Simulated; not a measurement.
# Single-point calculation, with input and output: AlN2

System: AlN2 (6 atoms in the cell).
Method: DFT PBE, scalar-relativistic, plane waves, PAW, spin-polarised.

The structure was built on a prototype by a generator; it need not be a known phase. It belongs to a series of runs on one base structure; here: CaCl2 type (Pnnm, No. 58). Figures and captions count atoms from 1; the log counts them from 0 in places.

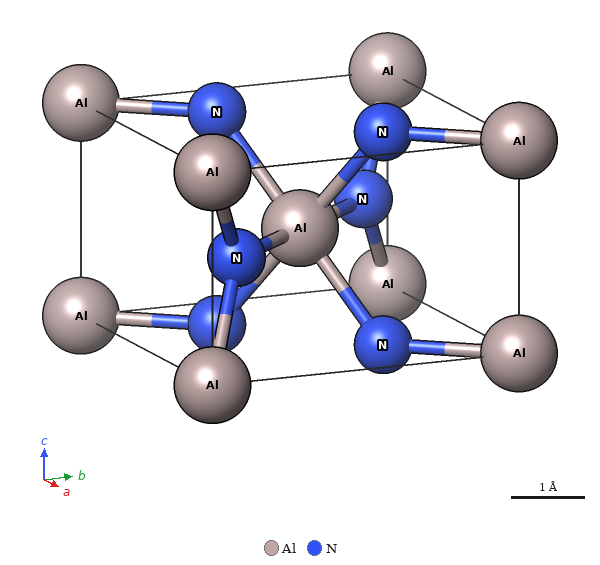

Figure 1. The input geometry (ball-and-stick view of the cell of the calculation, seen slightly off an axis). Near neighbours in the crystal (not all of them lie inside the picture): Al has 6 N at 1.93 to 1.97 Å; N has 3 Al at 1.93 to 1.97 Å.

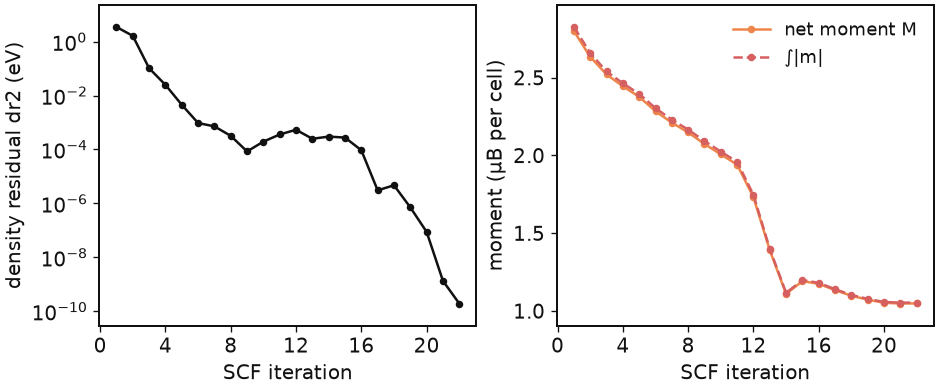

Figure 2. Convergence of the self-consistent field: density residual dr2 and magnetic moment against the SCF iteration. The residual comes down, with one marked jump up, by a factor of about 2.5, at step 10. The net moment goes from 2.8 to 1.0 μB per cell.

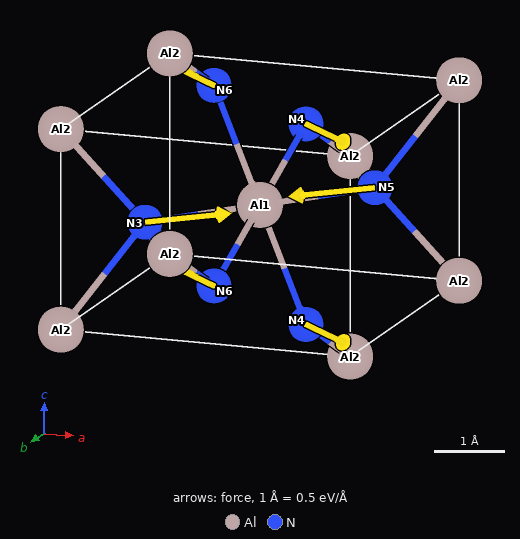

Figure 3. Forces on the atoms as yellow arrows (ball-and-stick view of the cell of the calculation, seen at an oblique angle; atoms are numbered from 1 in the order of the input). The largest act on all 4 N atoms (0.69 eV/Å). The geometry is not a stationary point of this energy.

These pictures come from the run below.

### The input
```yaml
crystal:
  lattice:
    - [4.456075088, 0.0, 0.0]
    - [0.0, 4.5917568615, 0.0]
    - [0.0, 0.0, 2.9992813092]
  atoms:
    - { symbol: Al, position: [0.5, 0.5, 0.5] }
    - { symbol: Al, position: [0.0, 0.0, 0.0] }
    - { symbol: "N", position: [0.225, 0.825, 0.5], spin: 1.0 }
    - { symbol: "N", position: [0.725, 0.675, 0.0], spin: 1.0 }
    - { symbol: "N", position: [0.775, 0.175, 0.5], spin: 1.0 }
    - { symbol: "N", position: [0.275, 0.325, 0.0], spin: 1.0 }
basis:
  ecutwfc: 420
kpoints:
  mp_grid: { grid: [4, 4, 6] }
hamiltonian:
  xc: pbe
scf:
  occupations: { method: gaussian, width: 0.1 }
  lower_state_search: "off"
output:
  forces: true
  stress: true
  eigenvalues: true
  populations: true
magnetization:
  spin_polarized: true
```

Launched with:
```bash
dft run input.yaml --threads 1 --pin off --max-ram 2560MiB --backend cpu --events-out ev --progress --plain --runs-dir out
```

### Log
```
Engine: dft, aarch64-unknown-linux-gnu
Pseudopotentials: kind: paw
Pseudopotential: Al, paw, valence charge 3, recommended cutoff 420 eV (normal), Al.paw
Pseudopotential: N, paw, valence charge 5, recommended cutoff 420 eV (normal), N.paw
Functional definition: PBE
  parameter kappa = 0.804
  parameter beta = 0.06672455060314922
  exchange = pbe_x(kappa = kappa, mu = beta*pi^2/3)
  correlation = pbe_c(beta = beta)
Crystal: 6 atoms, lattice volume = 61.369 Å³
Basis set: ecut = 420 eV, 1199 PW (Γ), exchange–correlation on 60×64×48 points (8 copies of the dense FFT grid, shifted against one another)
Bands: 21, of which v1, the nominal top of the filled ones, is band 13 counted from 1 (12 counted from 0)
Symmetry: 8 space group operations
Space group: Pnnm (ITA 58), of the structure as read, at distance tolerance 3.9e-5 Å
Magnetic group: BNS 58.393 (UNI 491), of the structure as read, at distance tolerance 3.9e-5 Å
k-points: 36 of 96
Non-local potential: Al, projectors of the file, l = 0: 2, l = 1: 2, l = 2: 1
Non-local potential: N, projectors of the file, l = 0: 2, l = 1: 2, l = 2: 1
PAW form: soft (Blöchl's): semilocal exchange-correlation on the pseudo side does not see the compensation charge
PAW one-centre angular grid: Al, 110 points (default); XC on 64 Gauss nodes
PAW one-centre angular grid: N, 110 points (default); XC on 64 Gauss nodes
Initial density: superposition of atomic densities (chi_scale 0.1, normalization cell, long waves kept (reshape's long-wave potential 0.00 eV rms))
Starting moments: Σ|m| = 4 μB on 4 of 6 sites
Initial wavefunctions: pseudopotential atomic-orbital guess
Functional: x = pbe(κ = 0.804, μ = 0.2195149727645171), c = pbe(β = 0.06672455060314922)
SCF iter   1: F=—  HF=-2606.612814 eV  |F-HF|=—  |Δ(HF+E_count)|=         —  Δρ=5.95e-2 (↑4.03e-2 ↓5.95e-2)  dr2=3.50e0  dr2_m=1.33e-1  M=2.800 μB ∫|m|=2.826 μB  β_m=0.30  ethr=3.10e-3  ⟨swp⟩=5.9  Hψ=7757  notcnv=0  defer=5
preconditioner: auto → Kerker (q_TF=auto, 2.364 Å⁻¹)  [metal: Δε(μ)=0.030 eV  Ē_g=13.440 eV  σ=0.100 eV  W_gap=0.17  n_scr=10 (ndim 8)  ℏωp=24.2 eV  f_vac=0.000  D(μ)=5.02/eV (n_scr^D=62)]
spin=Collinear: Kerker preconditioning applied to the charge; magnetization (m = ρ↑ − ρ↓) channel mixes plain (no charge-response kernel on spin).
SCF iter   2: F=—  HF=-2606.151798 eV  |F-HF|=—  |Δ(HF+E_count)|=   4.61e-1  Δρ=4.23e-2 (↑2.74e-2 ↓4.23e-2)  dr2=1.64e0  dr2_m=9.90e-2  M=2.634 μB ∫|m|=2.659 μB  β_m=0.30  ethr=3.10e-3  ⟨swp⟩=2.8  Hψ=3055  notcnv=0  defer=169
SCF iter   3: F=—  HF=-2605.722349 eV  |F-HF|=—  |Δ(HF+E_count)|=   4.29e-1  Δρ=1.67e-2 (↑1.67e-2 ↓1.20e-2)  dr2=1.03e-1  dr2_m=7.30e-2  M=2.521 μB ∫|m|=2.540 μB  β_m=0.30  ethr=3.10e-3  ⟨swp⟩=2.1  Hψ=2636  notcnv=0  defer=169
SCF iter   4: F=—  HF=-2605.743477 eV  |F-HF|=—  |Δ(HF+E_count)|=   2.11e-2  Δρ=9.97e-3 (↑9.97e-3 ↓9.65e-3)  dr2=2.49e-2  dr2_m=4.69e-2  M=2.445 μB ∫|m|=2.464 μB  β_m=0.30  ethr=3.97e-4  ⟨swp⟩=2.3  Hψ=2363  notcnv=0  defer=183
SCF iter   5: F=—  HF=-2605.763419 eV  |F-HF|=—  |Δ(HF+E_count)|=   1.99e-2  Δρ=8.10e-3 (↑8.10e-3 ↓7.55e-3)  dr2=4.54e-3  dr2_m=3.19e-2  M=2.377 μB ∫|m|=2.396 μB  β_m=0.30  ethr=9.58e-5  ⟨swp⟩=2.0  Hψ=2258  notcnv=0  defer=183
SCF iter   6: F=—  HF=-2605.775757 eV  |F-HF|=—  |Δ(HF+E_count)|=   1.23e-2  Δρ=6.93e-3 (↑6.89e-3 ↓6.93e-3)  dr2=9.57e-4  dr2_m=2.65e-2  M=2.284 μB ∫|m|=2.304 μB  β_m=0.30  ethr=1.74e-5  ⟨swp⟩=2.6  Hψ=2311  notcnv=0  defer=182
SCF iter   7: F=—  HF=-2605.784112 eV  |F-HF|=—  |Δ(HF+E_count)|=   8.35e-3  Δρ=6.30e-3 (↑6.10e-3 ↓6.30e-3)  dr2=7.18e-4  dr2_m=2.13e-2  M=2.211 μB ∫|m|=2.230 μB  β_m=0.30  ethr=3.68e-6  ⟨swp⟩=2.0  Hψ=2248  notcnv=0  defer=182
SCF iter   8: F=—  HF=-2605.790761 eV  |F-HF|=—  |Δ(HF+E_count)|=   6.65e-3  Δρ=5.54e-3 (↑5.54e-3 ↓5.46e-3)  dr2=3.20e-4  dr2_m=1.68e-2  M=2.148 μB ∫|m|=2.166 μB  β_m=0.30  ethr=2.76e-6  ⟨swp⟩=2.1  Hψ=2232  notcnv=0  defer=182
SCF iter   9: F=—  HF=-2605.796029 eV  |F-HF|=—  |Δ(HF+E_count)|=   5.27e-3  Δρ=5.20e-3 (↑5.16e-3 ↓5.20e-3)  dr2=8.46e-5  dr2_m=1.50e-2  M=2.074 μB ∫|m|=2.093 μB  β_m=0.30  ethr=1.23e-6  ⟨swp⟩=2.0  Hψ=2241  notcnv=0  defer=182
SCF iter  10: F=—  HF=-2605.800576 eV  |F-HF|=—  |Δ(HF+E_count)|=   4.55e-3  Δρ=4.93e-3 (↑4.89e-3 ↓4.93e-3)  dr2=1.95e-4  dr2_m=1.34e-2  M=2.007 μB ∫|m|=2.025 μB  β_m=0.30  ethr=3.25e-7  ⟨swp⟩=2.0  Hψ=2373  notcnv=0  defer=182
Mixer restart at iter 10: flushing history
spin-set hold released at iteration 10 (site moments contracting): the magnetisation degrees of freedom join the quasi-Newton model from the next iteration; the mixer history was flushed
SCF iter  11: F=—  HF=-2605.804564 eV  |F-HF|=—  |Δ(HF+E_count)|=   3.99e-3  Δρ=4.72e-3 (↑4.67e-3 ↓4.72e-3)  dr2=3.60e-4  dr2_m=1.22e-2  M=1.941 μB ∫|m|=1.959 μB  β_m=0.16  ethr=3.25e-7  ⟨swp⟩=2.0  Hψ=2282  notcnv=0  defer=182
SCF iter  12: F=—  HF=-2605.815780 eV  |F-HF|=—  |Δ(HF+E_count)|=   1.12e-2  Δρ=3.90e-3 (↑3.90e-3 ↓3.90e-3)  dr2=5.38e-4  dr2_m=8.24e-3  M=1.731 μB ∫|m|=1.747 μB  β_m=0.38  ethr=3.25e-7  ⟨swp⟩=3.5  Hψ=3093  notcnv=0  defer=182
SCF iter  13: F=—  HF=-2605.828932 eV  |F-HF|=—  |Δ(HF+E_count)|=   1.32e-2  Δρ=1.52e-3 (↑1.50e-3 ↓1.52e-3)  dr2=2.49e-4  dr2_m=1.05e-3  M=1.391 μB ∫|m|=1.400 μB  β_m=0.90  ethr=3.25e-7  ⟨swp⟩=3.0  Hψ=3247  notcnv=0  defer=178
SCF iter  14: F=—  HF=-2605.831261 eV  |F-HF|=—  |Δ(HF+E_count)|=   2.33e-3  Δρ=1.28e-3 (↑4.44e-4 ↓1.28e-3)  dr2=3.00e-4  dr2_m=2.95e-4  M=1.110 μB ∫|m|=1.117 μB  β_m=0.95  ethr=3.25e-7  ⟨swp⟩=3.0  Hψ=3222  notcnv=0  defer=173
SCF iter  15: F=—  HF=-2605.831459 eV  |F-HF|=—  |Δ(HF+E_count)|=   1.98e-4  Δρ=8.86e-4 (↑8.86e-4 ↓6.63e-4)  dr2=2.76e-4  dr2_m=1.36e-4  M=1.192 μB ∫|m|=1.199 μB  β_m=0.86  ethr=3.25e-7  ⟨swp⟩=3.0  Hψ=2962  notcnv=0  defer=169
SCF iter  16: F=—  HF=-2605.831519 eV  |F-HF|=—  |Δ(HF+E_count)|=   6.02e-5  Δρ=5.82e-4 (↑5.82e-4 ↓4.73e-4)  dr2=9.35e-5  dr2_m=8.99e-5  M=1.175 μB ∫|m|=1.181 μB  β_m=0.93  ethr=3.25e-7  ⟨swp⟩=1.5  Hψ=1826  notcnv=0  defer=169
SCF iter  17: F=—  HF=-2605.831626 eV  |F-HF|=—  |Δ(HF+E_count)|=   1.08e-4  Δρ=2.41e-4 (↑2.41e-4 ↓1.68e-4)  dr2=3.04e-6  dr2_m=2.25e-5  M=1.134 μB ∫|m|=1.140 μB  β_m=0.97  ethr=3.25e-7  ⟨swp⟩=2.1  Hψ=2281  notcnv=0  defer=169
SCF iter  18: F=—  HF=-2605.831705 eV  |F-HF|=—  |Δ(HF+E_count)|=   7.84e-5  Δρ=1.57e-4 (↑8.98e-5 ↓1.57e-4)  dr2=4.69e-6  dr2_m=6.04e-6  M=1.098 μB ∫|m|=1.103 μB  β_m=0.98  ethr=1.17e-8  ⟨swp⟩=3.3  Hψ=3038  notcnv=0  defer=167
SCF iter  19: F=—  HF=-2605.831738 eV  |F-HF|=—  |Δ(HF+E_count)|=   3.28e-5  Δρ=5.86e-5 (↑5.77e-5 ↓5.86e-5)  dr2=7.11e-7  dr2_m=1.52e-6  M=1.073 μB ∫|m|=1.078 μB  β_m=0.99  ethr=1.17e-8  ⟨swp⟩=3.3  Hψ=2763  notcnv=0  defer=167
SCF iter  20: F=—  HF=-2605.831747 eV  |F-HF|=—  |Δ(HF+E_count)|=   9.37e-6  Δρ=1.90e-5 (↑1.72e-5 ↓1.90e-5)  dr2=8.75e-8  dr2_m=1.22e-7  M=1.053 μB ∫|m|=1.058 μB  β_m=1.00  ethr=3.85e-10  ⟨swp⟩=8.8  Hψ=9208  notcnv=0
iter 21 did not close the SCF: its close was put off for a magnetic moment that had not settled (scf_convergence_deferred on its scf_iter line)
SCF iter  21: F=-2605.831747 eV  HF=-2605.831747 eV  |F-HF|=2.57e-9  |Δ(HF+E_count)|=   4.08e-7  Δρ=2.59e-6 (↑2.36e-6 ↓2.59e-6)  dr2=1.33e-9  dr2_m=2.99e-9  M=1.048 μB ∫|m|=1.054 μB  β_m=1.00  ethr=3.37e-10  ⟨swp⟩=5.0  Hψ=6388  notcnv=0
SCF iter  22: F=-2605.831747 eV  HF=-2605.831747 eV  |F-HF|=5.82e-11  |Δ(HF+E_count)|=   8.01e-9  Δρ=3.63e-7 (↑3.46e-7 ↓3.63e-7)  dr2=1.92e-10  dr2_m=4.25e-11  M=1.049 μB ∫|m|=1.054 μB  ethr=5.10e-12  ⟨swp⟩=1.0  Hψ=4425  notcnv=0
SCF 1 converged in 22 iterations: F = -2605.831747 eV  dr2 = 1.92e-10
  greatest PAW one-centre occupation: 0.830 electrons in one spin orbital (limit 2), on the N atom at site 5 (counted from 0), in its partial waves of l = 0
SCF converged after 22 iterations
Magnetization: 1.0489 μB (13.5244 up, 12.4756 down)
Absolute magnetization: 1.0548 μB (∫|ρ↑−ρ↓|, with the PAW one-centre terms)
Spin contamination: 0.0126 ħ² per cell (⟨S²⟩ above its minimum at these occupations)
Per-site moments (μB) at R_I (Å): [(0.0013957882682238503, 0.7965285999900502), (0.0013957882682238123, 0.7965285999900502), (0.20114614020783372, 0.7965285999900502), (0.2011461402078337, 0.7965285999900502), (0.20114614020783375, 0.7965285999900503), (0.20114614020783375, 0.7965285999900503)]
Free energy (F): -2605.831747 eV
Harris-Foulkes:  -2605.831747 eV  (|F-HF|=5.82e-11)
Internal energy: -2605.808100 eV  (E = F + TS)
E sigma→0 (E₀):  -2605.819924 eV
Entropy (-TS):   -0.023647 eV (-3.941 meV/atom)
Fermi energy:    5.859128 eV
--- Per-component energies (eV) ---
  E_band       = 3.734301
  E_kinetic    = 557.498773
  E_local      = -766.429433  (includes V_loc(G=0)·N_el)
  E_nonlocal   = 206.370916
  E_hartree    = 222.329896
  E_xc         = -315.733414
  E_vxc        = -357.745734  (∫ρ·V_xc dr)
  E_paw        = -1441.224393  (= ΣΔE_a)
  E_vpaw       = -80.620259  (= ΣTr[D̂ρ^β])
  E_aug_tail   = 0.000348  (compensation charges beyond the density's cutoff)
  E_ewald      = -1068.620792
  E_smearing   = -0.023647  (= −TS)
  E_closure    = -0.000000  (closes the sum)
  Σ components = -2605.831747   (vs F -2605.831747, Δ=0.00e0)
--- Forces (eV/Å), atoms counted from 1 ---
  atom   1  Al     0.00000000    -0.00000000     0.00000000
  atom   2  Al     0.00000000    -0.00000000     0.00000000
  atom   3  N      0.51618576    -0.46456055     0.00000000
  atom   4  N      0.51618576     0.46456055    -0.00000000
  atom   5  N     -0.51618576     0.46456055     0.00000000
  atom   6  N     -0.51618576    -0.46456055     0.00000000
  max |Σ_I F_I| component: 0.00e0 eV/Å
--- Stress (GPa, compression-positive) ---
        0.070710       0.000000      -0.000000
        0.000000      -0.132026      -0.000000
       -0.000000      -0.000000       1.821470
  P = ⅓ Tr σ = 0.5867 GPa (5.867 kbar)
--- Band table (eV; the first three rows and the last of 72) ---
  k-point 0 ↑: bands = ["-10.1156", "-7.0097", "-6.9515", "-6.4093", "-0.4540", "1.8267", "2.5292", "3.3344", "3.5723", "4.3281", "5.4409", "5.5216", "6.3550", "7.0145", "7.0218", "7.0879", "14.1345", "14.5778", "15.7302", "15.9280", "17.3930"]
  k-point 1 ↑: bands = ["-9.8176", "-6.8692", "-6.8159", "-6.4706", "-0.2898", "2.0986", "2.7611", "3.0222", "3.5652", "3.9310", "4.6697", "4.6820", "5.4839", "6.7171", "6.7532", "6.8652", "15.4675", "15.6084", "16.8537", "16.8711", "17.0875"]
  k-point 2 ↑: bands = ["-8.9865", "-6.8833", "-6.5565", "-6.5216", "0.1403", "2.4001", "2.5887", "3.0240", "3.1724", "3.2866", "3.7942", "4.1838", "4.1918", "5.7662", "5.9585", "6.2195", "16.2068", "17.6312", "17.9771", "18.8444", "19.1028"]
  k-point 35 ↓: bands = ["-7.0191", "-7.0191", "-6.3468", "-6.3468", "-0.1530", "-0.1530", "1.3359", "1.3359", "4.9754", "4.9754", "5.1932", "5.1932", "6.6369", "6.6369", "6.7935", "6.7935", "15.7683", "15.7683", "17.6530", "17.6530", "18.5241"]
--- Löwdin populations: 6 sites ---
  site symbol       q [e]    m [muB]
     0     Al      1.9637    -0.0194
     1     Al      1.9637    -0.0194
     2      N      5.4752     0.2710
     3      N      5.4752     0.2710
     4      N      5.4752     0.2710
     5      N      5.4752     0.2710
  spilling = 0.006606 (of n_electrons = 26.000000)
```

### File populations.tsv
```
# site	symbol	l	j	q_up	q_dn
# orbitals = lowdin
# n_electrons = 26.000000
# spilling = 0.006606
0	Al	0_3S	-	0.264438	0.270504
0	Al	1_3P	-	0.707727	0.721022
1	Al	0_3S	-	0.264438	0.270504
1	Al	1_3P	-	0.707727	0.721022
2	N	0_2S	-	0.794560	0.788490
2	N	1_2P	-	2.078553	1.813611
3	N	0_2S	-	0.794560	0.788490
3	N	1_2P	-	2.078553	1.813611
4	N	0_2S	-	0.794560	0.788490
4	N	1_2P	-	2.078553	1.813611
5	N	0_2S	-	0.794560	0.788490
5	N	1_2P	-	2.078553	1.813611
```

### Results in brief

| quantity | value |
| --- | --- |
| outcome | converged |
| space group (tolerance 0.01 Å) | Pnnm (58) |
| electrons treated | 26 |
| free energy | −2605.8317 eV |
| Fermi energy | 5.859 eV |
| gap on the k-point mesh | none (metallic) |
| net moment of the cell | 1.05 μB |
| integrated absolute moment | 1.05 μB |
| pressure | 0.59 GPa |
| largest force (length of the vector) | 0.694 eV/Å |
| hardware | 1 thread of Arm Neoverse V2, 24 GiB of memory available, shared host |
| wall time | 11 s |
| peak memory | 0.34 GiB |
